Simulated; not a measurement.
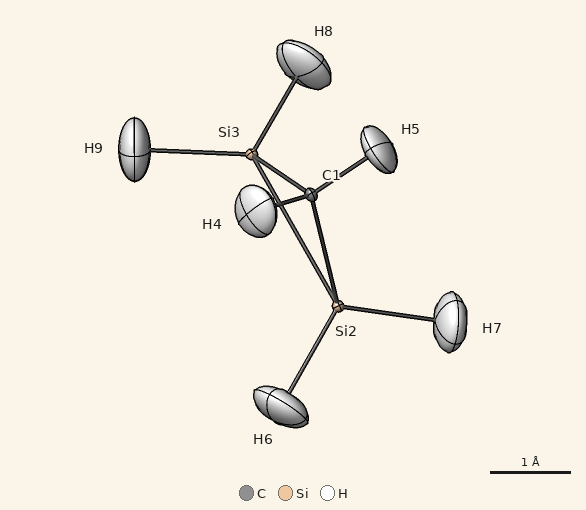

Displacement ellipsoids at the 50 % level, enlarged 1.5 times, from the internal vibrations of the free molecule (harmonic, no overall translation or rotation; no half-axis is drawn under 0.075 Å). Vibrations computed with RKS PBE0-D4/def2-TZVP. Temperature: 0 K (zero-point motion alone).

**Which atom has the largest mean-square displacement?**

H6, H7, H8, H9, with U_eq = 0.0212 Å².

**Does H9 move more along its bond or across it?**

Across it: the root-mean-square amplitude is 0.086 Å along the bond and up to 0.177 Å across, since bending and torsion are softer than stretching.

Give the displacement parameters, one line for each set of equivalent atoms.

```tsv
atom	U_eq (Å²)	rms amplitudes (Å)
C1	0.0012	0.024, 0.039, 0.039
Si2, Si3	0.00038	0.012, 0.018, 0.026
H4, H5	0.0164	0.074, 0.145, 0.151
H6, H7, H8, H9	0.0212	0.086, 0.158, 0.177
```

Timing: the PBE0-D4/def2-TZVP vibrational analysis behind this (9 atoms in its input) took 73 s on 2 threads of AMD EPYC 7B13. The command was `dft run in.yaml --threads 2 --pin off --events-out ev --progress --plain --max-ram 4352MiB`. The host was shared with other jobs. The program was a development build.
